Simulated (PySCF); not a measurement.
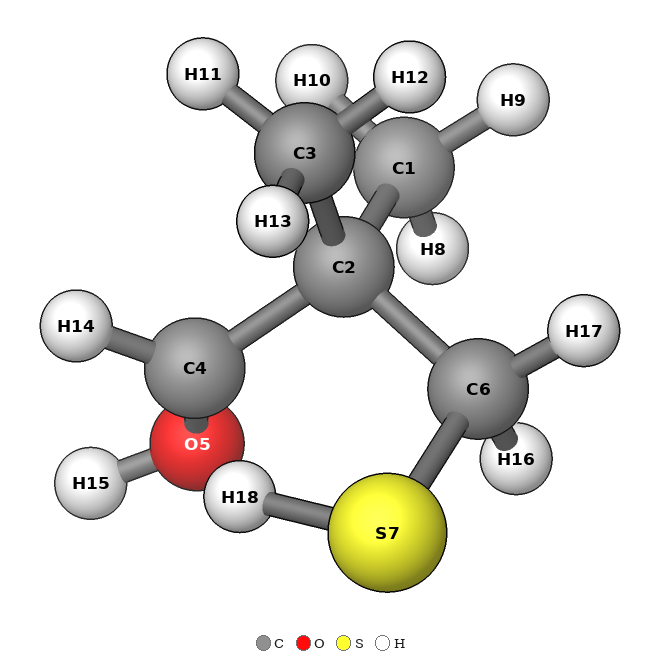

State: neutral, doublet. Computed geometry: GFN2-xTB optimisation. No frequency run is at hand to confirm it as a minimum. Computed with UKS B3LYP, pcH-1 on C H O S, non-relativistic (PySCF 2.14.0). Fermi-contact and spin-dipolar terms alone, no spin-orbit part.

Question. Which nucleus has the largest dipolar (anisotropic) hyperfine coupling?

Answer. 13C at C4: principal values −62.0, −61.0, 123.0 MHz.

List the isotropic and dipolar parts for the nuclei with the largest dipolar parts, one of each equivalent set.

```json
{"atom": "C4", "isotope": "13C", "a_iso (MHz)": "156.8", "dipolar part (MHz)": "−62.0, −61.0, 123.0"}
{"atom": "H18", "isotope": "1H", "a_iso (MHz)": "−89.8", "dipolar part (MHz)": "−33.0, −26.6, 59.6"}
{"atom": "O5", "isotope": "17O", "a_iso (MHz)": "−19.4", "dipolar part (MHz)": "−59.0, 28.4, 30.5"}
{"atom": "S7", "isotope": "33S", "a_iso (MHz)": "10.4", "dipolar part (MHz)": "−27.0, −26.3, 53.3"}
{"atom": "H14", "isotope": "1H", "a_iso (MHz)": "−11.7", "dipolar part (MHz)": "−28.0, −2.2, 30.1"}
{"atom": "H15", "isotope": "1H", "a_iso (MHz)": "−11.3", "dipolar part (MHz)": "−12.6, −7.5, 20.0"}
{"atom": "H11", "isotope": "1H", "a_iso (MHz)": "0.6", "dipolar part (MHz)": "−2.7, −2.1, 4.8"}
{"atom": "H10", "isotope": "1H", "a_iso (MHz)": "0.0", "dipolar part (MHz)": "−3.0, −1.8, 4.7"}
```

The PySCF run behind this (18 atoms in its input) took 1.7 min of wall time on one thread of Arm Neoverse V1, with a peak memory of 0.97 GiB. The host was shared with other jobs, which can slow a run.
